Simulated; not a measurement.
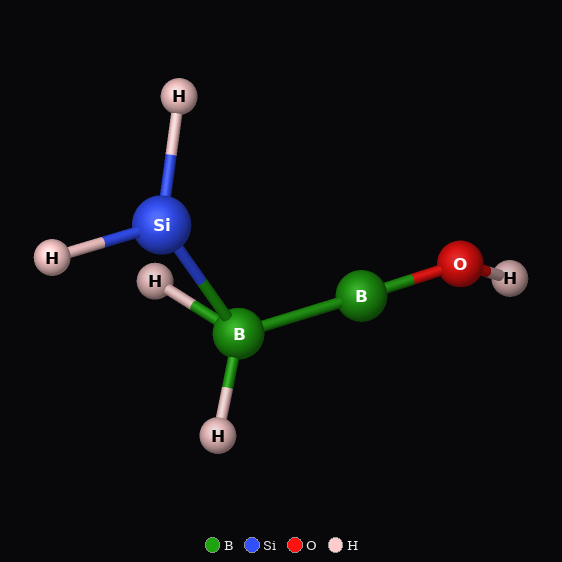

The species has charge +1 and is a spin singlet. The computed structure is the end point of a PBE0-D4/def2-TZVP optimisation. No frequency run is at hand to confirm it as a minimum. Properties computed with RKS PBE0-D4/def2-TZVPP.

### Estimate the HOMO energy (Kohn–Sham orbital).

−13.19 eV.

### Estimate the dispersion correction.

−11.6 kJ/mol.

### What is the LUMO energy (Kohn–Sham orbital)?

−7.37 eV.

Cost: the PBE0-D4/def2-TZVPP run behind this (9 atoms in its input) needed 3 s on 2 threads of Arm Neoverse V1. The host was shared, and the program was a development build.
